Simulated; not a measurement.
# GaSb: crystal structure

GaSb (space group P6₃/mmc, No. 194); a = 4.718 Å and c = 5.765 Å. Cell and atoms were relaxed with PBEsol.

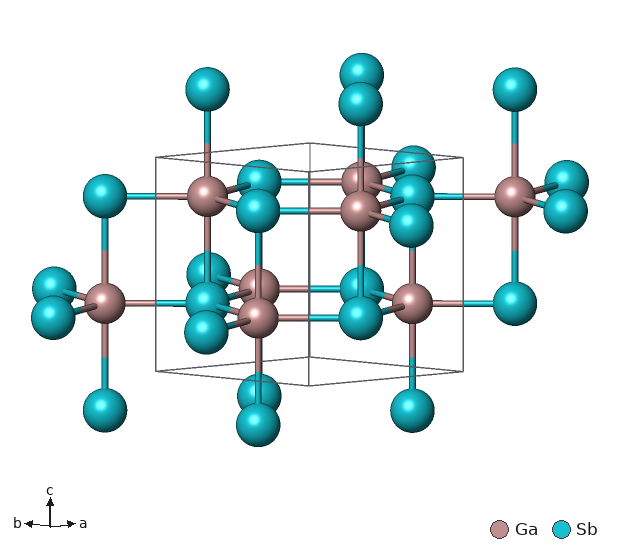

Thin lines mark the conventional cell. Atoms beyond the cell are drawn where they complete the neighbours of those inside.

Each Ga has five Sb neighbours, three at 2.72 Å and two at 2.88 Å, at the corners of a trigonal bipyramid. The GaSb₅ trigonal bipyramids share edges and corners with one another. Each Sb is bound to five Ga. Taken together, the bonds run through the whole crystal in three dimensions.

With 2 formula units in a cell of 111.1 Å³ the density is 5.72 g/cm³. The structure was constructed for the calculation and doesn't come from an experiment.

Cost of the run (cell relaxation, PBEsol, GaSb, 4 atoms, k-mesh 12×12×6, cutoff 420 eV): 33 s of wall time on 4 threads of Arm Neoverse V2, shared host.
